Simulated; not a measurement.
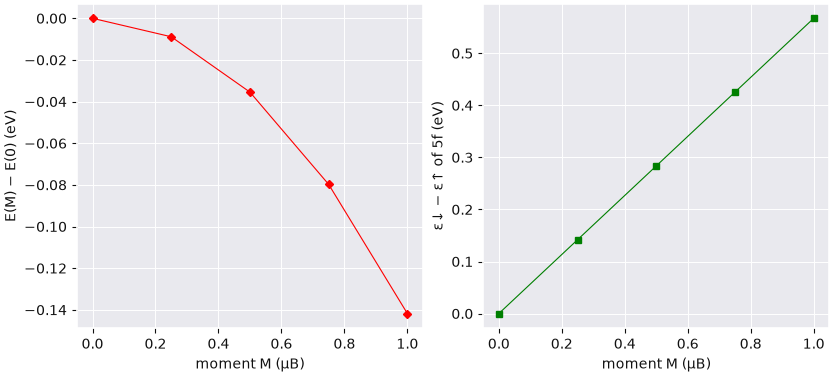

For Md in [Rn] 5f13 7s2, the spin moment of the 5f shell is fixed at a series of values. Method: scalar-relativistic Kohn-Sham, BLYP, spin-polarised, spherical densities, finite nucleus; computed with the in-house radial solver. The plot shows the energy and the exchange splitting.

Question: What is the spin-polarisation energy, and which exchange integral follows?

Answer: The energy falls with the moment, to −0.142 eV at M = 1 μB, the largest moment run; with one electron or hole in the shell the exact energy would hardly depend on M, so most of the fall is the functional's fractional-spin error. A fit E = −I M²/4 gives an exchange integral I of about 0.57 eV, and the exchange splitting grows nearly in proportion to M, to 0.567 eV (0.57 eV per μB).

Run times: 5 timed runs behind this took 0.49 to 0.51 s of wall time each (median 0.49 s), on one thread (processor not recorded).
